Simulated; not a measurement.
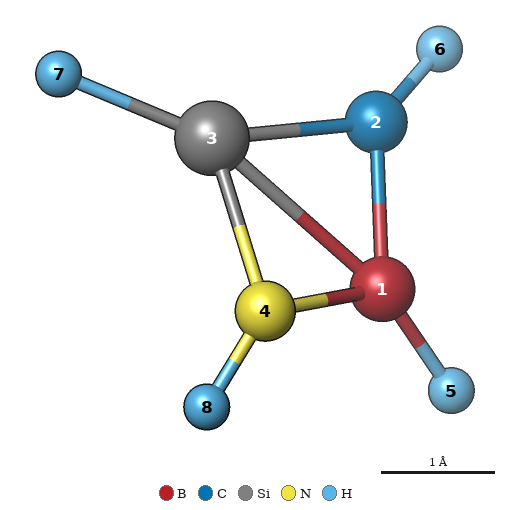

Orthographic view. Atoms fade into the background with distance from the viewer. Computed geometry: PBE0-D4/def2-TZVP optimisation. No frequency run is at hand to confirm it as a minimum.

List the bonded neighbours of every atom.

B1: C2, Si3, N4, H5
C2: B1, Si3, H6
Si3: B1, C2, N4, H7
N4: B1, Si3, H8
H5: B1
H6: C2
H7: Si3
H8: N4

The PBE0-D4/def2-TZVP run behind this (8 atoms in its input) needed 27 s of wall time on 2 threads of Intel Xeon 6975P-C. The host was shared, so the time is rough. The program was a development build.
